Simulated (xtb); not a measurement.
# Calculation of the molecule and its ions, with input and output: SiH3SO3

System: SiH3SO3, multiplicity 2.
Method: GFN1-xTB, ALPB solvent toluene (xtb 6.7.1).

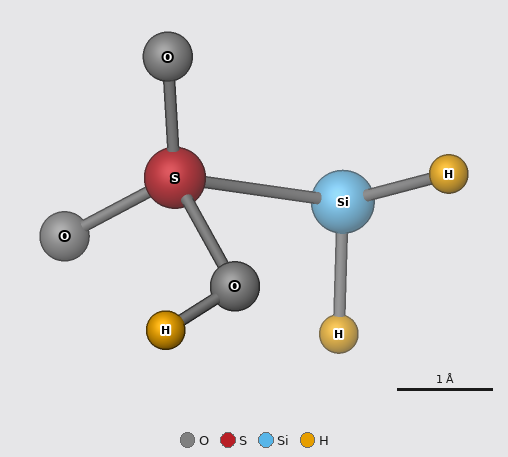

**Figure 1.** The structure as given in the input (ball-and-stick view, seen at a tilt). Bond lengths as drawn: H–O 0.95 Å, H–Si 1.43 to 1.45 Å, O–S 1.39 to 1.67 Å and S–Si 2.23 Å.

## Input (coord)
```
$coord
      1.277842254103     -1.277018333512      3.420377829407  o
      1.237825413687     -0.050336634782      1.100453662784  s
      3.493871168120      1.086998812777      0.102317331292  o
     -0.985380680151      2.168377580059      0.867406967917  o
     -0.725299563345     -2.294528137234     -1.873686129280  si
     -0.212390098599      3.756796322743      1.208389149844  h
     -0.778376301007     -0.598054854743     -3.973426966766  h
     -3.240789596879     -2.629861927775     -0.817251746843  h
$end
```

Run on 1 thread of Intel Xeon (Granite Rapids), 64 GiB of memory available, shared host.

Launched with:
```bash
xtb coord --cma -c 0 --uhf 1 --vip --gfn 2 --alpb toluene -P 1 > coord.out
```

## The program's output
```
* xtb version 6.7.1
   ID    Z sym.   atoms
    1    8 o      1, 3, 4
    2   16 s      2
    3   14 si     5
    4    1 h      6-8

           -------------------------------------------------
          |                Calculation Setup                |
           -------------------------------------------------

          program call               : xtb coord --cma -c 0 --uhf 1 --vip --gfn 2 --alpb toluene -P 1
          coordinate file            : coord
          omp threads                :                     1

           -------------------------------------------------
          |                 G F N 1 - x T B                 |
           -------------------------------------------------

      * Hamiltonian:
        H0-scaling (s, p, d)           1.850000    2.250000    2.000000
        zeta-weighting                 0.000000
      * Dispersion:
        s8                             2.400000
        a1                             0.630000
        a2                             5.000000
        s9                             0.000000
      * Repulsion:
        kExp                           1.500000
        rExp                           1.000000
      * Coulomb:
        alpha                          2.000000
        third order                    atomic
        anisotropic                    false
      * Halogen bond correction:
        rad-scale                      1.300000
        damping                        0.440000

      * Solvation model:               ALPB
        Solvent                        toluene
        Parameter file                 internal GFN1-xTB/ALPB
        Dielectric constant                2.3741E+00
        Reference state                gsolv [1 M gas/solution]
        Free energy shift                  3.5550E-03 Eh       2.2308E+00 kcal/mol
        Temperature                        2.9815E+02 K
        Density                            8.6700E-01 kg/L
        Solvent mass                       9.2140E+01 g/mol
        Interaction kernel             P16
        Born radius scaling (c1)           1.4996E+00
        Born radii integrator          GBOBC
        Born offset                        0.0000E+00 a0       0.0000E+00 AA
        H-bond correction              false
        Ion screening                  false
        Surface tension                    1.0000E-05 Eh       1.5569E+01 dyn/cm
        Grid points                               230 per atom

          ...................................................
          :                      SETUP                      :
          :.................................................:
          :  # basis functions                  38          :
          :  # atomic orbitals                  36          :
          :  # shells                           18          :
          :  # electrons                        31          :
          :  # halogen bonds                     0          :
          :  max. iterations                   250          :
          :  Hamiltonian                  GFN1-xTB          :
          :  restarted?                      false          :
          :  GBSA solvation                   true          :
          :  PC potential                    false          :
          :  electronic temp.          300.0000000     K    :
          :  accuracy                    1.0000000          :
          :  -> integral cutoff          0.2500000E+02      :
          :  -> integral neglect         0.1000000E-07      :
          :  -> SCF convergence          0.1000000E-05 Eh   :
          :  -> wf. convergence          0.2000000E-04 e    :
          :  Broyden damping             0.4000000          :
          :  net charge                          0          :
          :  unpaired electrons                  1          :
          ...................................................

 iter      E             dE          RMSdq      gap      omega  full diag
   1    -21.1407315 -0.211407E+02  0.671E+00    2.63       0.0  T
   2    -21.1082717  0.324598E-01  0.480E+00    2.95       1.0  T
   3    -20.9526991  0.155573E+00  0.390E+00    2.57       1.0  T
   4    -21.2182638 -0.265565E+00  0.659E-01    2.94       1.0  T
   5    -21.2260409 -0.777705E-02  0.149E-01    2.94       1.0  T
   6    -21.2261999 -0.159005E-03  0.690E-02    2.95       1.0  T
   7    -21.2262500 -0.501595E-04  0.121E-02    2.95       2.9  T
   8    -21.2262501 -0.960253E-07  0.323E-03    2.95      10.9  T
   9    -21.2262502 -0.792163E-07  0.133E-03    2.95      26.7  T
  10    -21.2262502 -0.230407E-07  0.485E-04    2.95      72.9  T
  11    -21.2262502 -0.408786E-08  0.166E-04    2.95     212.9  T
  12    -21.2262502 -0.503675E-09  0.289E-05    2.95    1221.8  T

   *** convergence criteria satisfied after 12 iterations ***

         #    Occupation            Energy/Eh            Energy/eV
      -------------------------------------------------------------
         1        2.0000           -1.0192089             -27.7341
       ...           ...                  ...                  ...
        10        2.0000           -0.5593830             -15.2216
        11        2.0000           -0.5474771             -14.8976
        12        2.0000           -0.5397503             -14.6874
        13        2.0000           -0.5236675             -14.2497
        14        2.0000           -0.5027912             -13.6816
        15        2.0000           -0.4668500             -12.7036
        16        1.0000           -0.3713286             -10.1044 (HOMO)
        17                         -0.2630816              -7.1588 (LUMO)
        18                         -0.2344957              -6.3810
        19                         -0.2144017              -5.8342
        20                         -0.1903906              -5.1808
        21                         -0.1781532              -4.8478
       ...                                ...                  ...
        36                          1.4305741              38.9279
      -------------------------------------------------------------
                  HL-Gap            0.1082471 Eh            2.9456 eV
             Fermi-level           -0.3681472 Eh          -10.0178 eV

 SCC (total)                   0 d,  0 h,  0 min,  0.006 sec
 SCC setup                      ...        0 min,  0.000 sec (  2.674%)
 Dispersion                     ...        0 min,  0.000 sec (  0.340%)
 classical contributions        ...        0 min,  0.000 sec (  0.109%)
 integral evaluation            ...        0 min,  0.002 sec ( 24.437%)
 iterations                     ...        0 min,  0.002 sec ( 30.046%)
 molecular gradient             ...        0 min,  0.003 sec ( 41.118%)
 printout                       ...        0 min,  0.000 sec (  1.180%)

         :::::::::::::::::::::::::::::::::::::::::::::::::::::
         ::                     SUMMARY                     ::
         :::::::::::::::::::::::::::::::::::::::::::::::::::::
         :: total energy             -21.110081291755 Eh    ::
         :: total w/o Gsasa/hb       -21.110450292798 Eh    ::
         :: gradient norm              0.134527702763 Eh/a0 ::
         :: HOMO-LUMO gap              2.945552346648 eV    ::
         ::.................................................::
         :: SCC energy               -21.226250228949 Eh    ::
         :: -> electrostatic           0.106149289864 Eh    ::
         :: -> Gsolv                  -0.009146669710 Eh    ::
         ::    -> Gelec               -0.009515670754 Eh    ::
         ::    -> Gsasa               -0.003185979051 Eh    ::
         ::    -> Ghb                  0.000000000000 Eh    ::
         ::    -> Gshift               0.003554980094 Eh    ::
         :: repulsion energy           0.119259125320 Eh    ::
         :: dispersion energy         -0.003090188126 Eh    ::
         :: halogen bond corr.         0.000000000000 Eh    ::
         :: add. restraining           0.000000000000 Eh    ::
         :: total charge               0.000000000000 e     ::
         :::::::::::::::::::::::::::::::::::::::::::::::::::::

           -------------------------------------------------
          |        vertical delta SCC IP calculation        |
           -------------------------------------------------

 iter      E             dE          RMSdq      gap      omega  full diag
   1    -20.7440395 -0.207440E+02  0.240E+00    2.60       0.0  T
   2    -20.7850285 -0.409889E-01  0.141E+00    1.71       1.0  T
   3    -20.7877398 -0.271138E-02  0.972E-01    2.15       1.0  T
   4    -20.7823144  0.542542E-02  0.525E-01    1.84       1.0  T
   5    -20.7893408 -0.702633E-02  0.117E-01    2.01       1.0  T
   6    -20.7896113 -0.270550E-03  0.816E-02    2.05       1.0  T
   7    -20.7897143 -0.102977E-03  0.321E-02    1.99       1.1  T
   8    -20.7897407 -0.264523E-04  0.227E-03    2.01      15.6  T
   9    -20.7897408 -0.250945E-07  0.893E-04    2.01      39.6  T
  10    -20.7897408 -0.453351E-08  0.122E-04    2.01     290.3  T
  11    -20.7897408 -0.109633E-09  0.307E-05    2.01    1153.5  T
     SCC iter.                  ...        0 min,  0.002 sec
     gradient                   ...        0 min,  0.003 sec
------------------------------------------------------------------------
empirical IP shift (eV):    4.8455
delta SCC IP (eV):    7.0325
------------------------------------------------------------------------
           -------------------------------------------------
          |                Property Printout                |
           -------------------------------------------------

    * Orbital Energies and Occupations

         #    Occupation            Energy/Eh            Energy/eV
      -------------------------------------------------------------
         1        2.0000           -1.1302223             -30.7549
       ...           ...                  ...                  ...
         3        2.0000           -0.9075749             -24.6964
         4        2.0000           -0.8504782             -23.1427
         5        2.0000           -0.8096987             -22.0330
         6        2.0000           -0.7575892             -20.6151
         7        2.0000           -0.7381120             -20.0851
         8        2.0000           -0.7196466             -19.5826
         9        2.0000           -0.7004177             -19.0593
        10        2.0000           -0.6607222             -17.9792
        11        2.0000           -0.6490132             -17.6605
        12        2.0000           -0.6412319             -17.4488
        13        2.0000           -0.6250297             -17.0079
        14        2.0000           -0.6231375             -16.9564
        15        2.0000           -0.5776533             -15.7187 (HOMO)
        16                         -0.5039019             -13.7119 (LUMO)
        17                         -0.4050253             -11.0213
        18                         -0.3849662             -10.4755
        19                         -0.3543962              -9.6436
        20                         -0.3467276              -9.4349
        21                         -0.3259031              -8.8683
        22                         -0.2892857              -7.8719
        23                         -0.1985349              -5.4024
        24                         -0.1855253              -5.0484
        25                         -0.1751182              -4.7652
        26                         -0.1691497              -4.6028
       ...                                ...                  ...
        36                          1.3047274              35.5034
      -------------------------------------------------------------
                  HL-Gap            0.0737514 Eh            2.0069 eV
             Fermi-level           -0.5407776 Eh          -14.7153 eV

  Mulliken/CM5 charges         n(s)   n(p)   n(d)
     1o    -0.28705 -0.33736   1.692  4.595  0.000
     2s     0.55045  0.67545   1.685  2.734  1.031
     3o    -0.34482 -0.39252   1.712  4.633  0.000
     4o    -0.44996 -0.64741   1.711  4.739  0.000
     5si    0.80729  0.61000   1.558  1.128  0.506
     6h     0.44780  0.63215   0.552  0.000  0.000
     7h     0.13993  0.23455   0.860  0.000  0.000
     8h     0.13635  0.22515   0.864  0.000  0.000

Wiberg/Mayer (AO) data.
largest (>0.10) Wiberg bond orders for each atom

 ---------------------------------------------------------------------------
     #   Z sym  total        # sym  WBO       # sym  WBO       # sym  WBO
 ---------------------------------------------------------------------------
     1   8 o    2.232 --     2 s    1.808     5 si   0.157     3 o    0.142
     2  16 s    5.212 --     1 o    1.808     3 o    1.714     4 o    0.956
                             5 si   0.658
     3   8 o    2.150 --     2 s    1.714     5 si   0.164     1 o    0.142
     4   8 o    2.165 --     2 s    0.956     6 h    0.778     5 si   0.221
     5  14 si   2.877 --     7 h    0.834     8 h    0.833     2 s    0.658
                             4 o    0.221     3 o    0.164     1 o    0.157
     6   1 h    0.804 --     4 o    0.778
     7   1 h    0.975 --     5 si   0.834
     8   1 h    0.976 --     5 si   0.833
 ---------------------------------------------------------------------------

Topologies differ in total number of bonds
Writing topology from bond orders to xtbtopo.mol

 dipole moment from electron density (au)
     X       Y       Z
   1.0626  -2.6495   0.4150  total (Debye):    7.332

           -------------------------------------------------
          | TOTAL ENERGY              -20.673571838440 Eh   |
          | GRADIENT NORM               0.108050493491 Eh/α |
          | HOMO-LUMO GAP               2.006878367256 eV   |
           -------------------------------------------------

------------------------------------------------------------------------
------------------------------------------------------------------------
 total:
 *  cpu-time:     0 d,  0 h,  0 min,  0.017 sec
 * ratio c/w:     1.000 speedup
 SCF:
 *  cpu-time:     0 d,  0 h,  0 min,  0.012 sec
 * ratio c/w:     1.000 speedup
```

## Standard error
```
normal termination of xtb
```

## Summary

| quantity | value |
| --- | --- |
| outcome | converged |
| electrons treated | 31 |
| total energy | −21.110081 hartree |
| dispersion energy | −0.003090 hartree |
| solvation energy | −0.009147 hartree |
| basis functions | 38 |
| peak memory | 0.069 GiB |
